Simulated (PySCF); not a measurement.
## Run report: MoNBr, single-point calculation

The run: single-point calculation of MoNBr. Method and program: RKS-based PBE0, Mo def2-TZVP with ECP28, N def2-TZVP, Br def2-TZVP; non-relativistic Hamiltonian with a scalar-relativistic core potential; density fitting (PySCF 2.14.0).

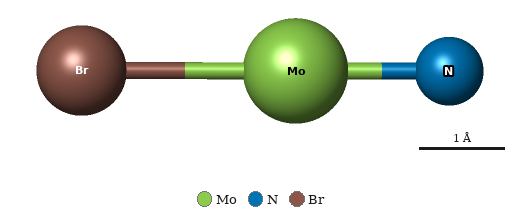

Figure 1. The structure (ball-and-stick view, seen on its broad side). Sticks mark near contacts. Bond lengths as drawn: Br–Mo 2.52 Å and Mo–N 1.81 Å.

### The input
```python
from pyscf import gto, scf, dft
mol = gto.M(atom='''
Mo     0.000000     0.000000     0.000000
N      0.000000     0.000000    -1.810000
Br     0.000000     0.000000     2.520000''',
    basis={'Mo': 'def2-TZVP', 'N': 'def2-TZVP', 'Br': 'def2-TZVP'},
    ecp={'Mo': 'def2-TZVP'},
    charge=0, spin=0)
mf = dft.RKS(mol, xc='PBE0')
mf.grids.atom_grid = (50, 194)
aux = {'Mo': 'def2-universal-JKFIT', 'N': 'def2-universal-JKFIT', 'Br': 'def2-universal-JKFIT'}
mf = mf.density_fit(auxbasis=aux)
mf.conv_tol = 1e-08
mf.diis_space = 10
mf.max_cycle = 60
mf.init_guess = 'minao'
mf.verbose = 4
mf.kernel()
```

The script is an equivalent of the set-up of the self-consistent field. The run itself was carried out by a driver, which started from the orbitals of the step before it where there was one and computed the further properties.

Hardware: 4 threads of AMD EPYC (Zen 5), 176 GiB of memory available, shared host.

Run as:
```bash
OMP_NUM_THREADS=4 python axn.py task.json out
```

### The program's output
```
init E= -2689.06983955784
cycle= 1 E= -2696.63150765768  delta_E= -7.56  |g|= 0.476  |ddm|=  4.2
  HOMO = -0.177930138281847  LUMO = -0.0888956620199107  gap/eV = 2.42275
cycle= 2 E= -2696.64649880742  delta_E= -0.015  |g|= 0.409  |ddm|= 0.831
  HOMO = -0.270429444005643  LUMO = -0.154056304660046  gap/eV = 3.16667
cycle= 3 E= -2696.67990767039  delta_E= -0.0334  |g|= 0.164  |ddm|= 0.405
  HOMO = -0.253710303620621  LUMO = -0.138029636260446  gap/eV = 3.14783
cycle= 4 E= -2696.6761517134  delta_E= 0.00376  |g|= 0.219  |ddm|= 0.169
  HOMO = -0.255917486687172  LUMO = -0.13950334262212  gap/eV = 3.16779
cycle= 5 E= -2696.68586773934  delta_E= -0.00972  |g|= 0.0337  |ddm|= 0.11
  HOMO = -0.2570806457085  LUMO = -0.140537387067359  gap/eV = 3.17130
cycle= 6 E= -2696.68618299908  delta_E= -0.000315  |g|= 0.00671  |ddm|= 0.0328
  HOMO = -0.257628162758762  LUMO = -0.141018602176737  gap/eV = 3.17311
cycle= 7 E= -2696.68618754438  delta_E= -4.55e-06  |g|= 0.00184  |ddm|= 0.00537
  HOMO = -0.257694366189333  LUMO = -0.141074028285554  gap/eV = 3.17340
cycle= 8 E= -2696.68618845076  delta_E= -9.06e-07  |g|= 0.000269  |ddm|= 0.00182
  HOMO = -0.257702251680991  LUMO = -0.141082767397228  gap/eV = 3.17338
cycle= 9 E= -2696.68618848736  delta_E= -3.66e-08  |g|= 6.35e-05  |ddm|= 0.000528
  HOMO = -0.257702800886845  LUMO = -0.141083922062743  gap/eV = 3.17336
cycle= 10 E= -2696.68618849055  delta_E= -3.18e-09  |g|= 2e-05  |ddm|= 0.000157
  HOMO = -0.257704635770018  LUMO = -0.141085900336901  gap/eV = 3.17336
```

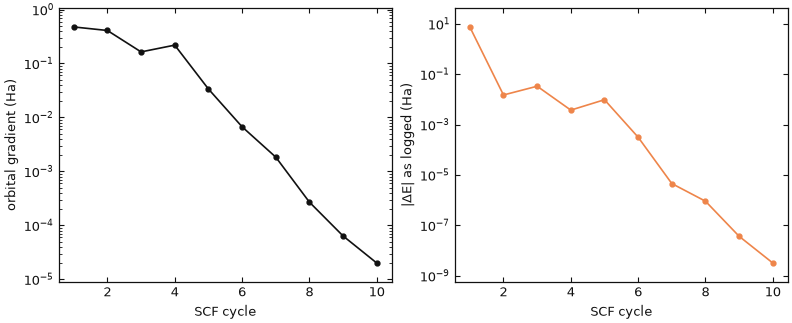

Figure 2. Convergence of the self-consistent field: orbital gradient and size of the energy change against the SCF cycle. The residual falls almost steadily, with no more than small rises.

```
Extra cycle  E= -2696.6861884904  delta_E= 1.51e-10  |g|= 5.41e-05  |ddm|= 6.43e-05
converged SCF energy = -2696.6861884904
```

### Key numbers

- outcome: converged
- SCF energy: −2696.686188 hartree
- wall time: 5.4 s (CPU time 20 s)
- peak memory: 0.43 GiB

### Remarks

The run takes a singlet; with an open-shell metal another spin state may lie lower.
